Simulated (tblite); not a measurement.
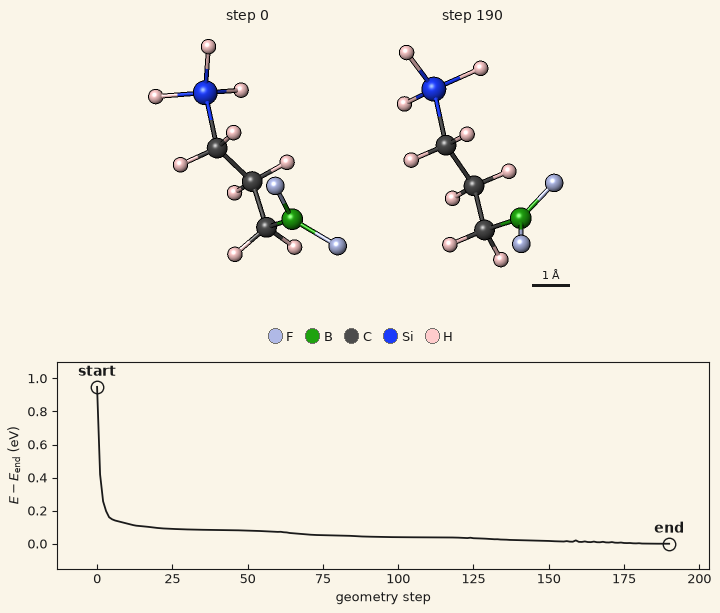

First and last geometry of a relaxation of C3H9BF2Si, with the history of the run. Style: ball-and-stick. Shown from a free direction.

The calculation used GFN2-xTB geometry optimisation, gas phase (tblite). 

What do the curves and the structures tell?

Answer. It converged. Over 190 geometry steps the energy falls by 0.949 eV. The largest move after the best rigid fit is that of an F atom, 1.78 Å. By element the largest moves are F 1.78 Å, H 0.93 Å, C 0.24 Å, Si 0.15 Å, B 0.12 Å. Among the contacts that change: B–F 1.469 → 1.318 Å, B–F 1.432 → 1.320 Å, C–C 1.488 → 1.537 Å, C–H 1.135 → 1.095 Å. Bond angles that change, for instance: H–C–H 111.7° → 106.3°, Si–C–H 104.3° → 109.6°, C–C–H 114.0° → 109.0°. Among other motions, groups turn about B–C by about 110°, C–Si by about 45°.

```tsv
step	E − E(0), eV
0	0.0000
1	-0.5298
2	-0.6922
3	-0.7518
4	-0.7886
5	-0.8011
6	-0.8084
7	-0.8132
8	-0.8180
9	-0.8225
10	-0.8270
19	-0.8513
29	-0.8619
38	-0.8650
48	-0.8682
57	-0.8744
67	-0.8887
76	-0.8975
86	-0.9029
95	-0.9080
105	-0.9098
114	-0.9103
124	-0.9125
133	-0.9216
143	-0.9280
152	-0.9338
162	-0.9348
171	-0.9387
181	-0.9476
190	-0.9488
```

The GFN2-xTB geometry optimisation behind this (16 atoms in its input) took 1.1 s on one thread of Arm Neoverse V1, with a peak memory of 0.18 GiB. The host was shared with other jobs, which can slow a run.
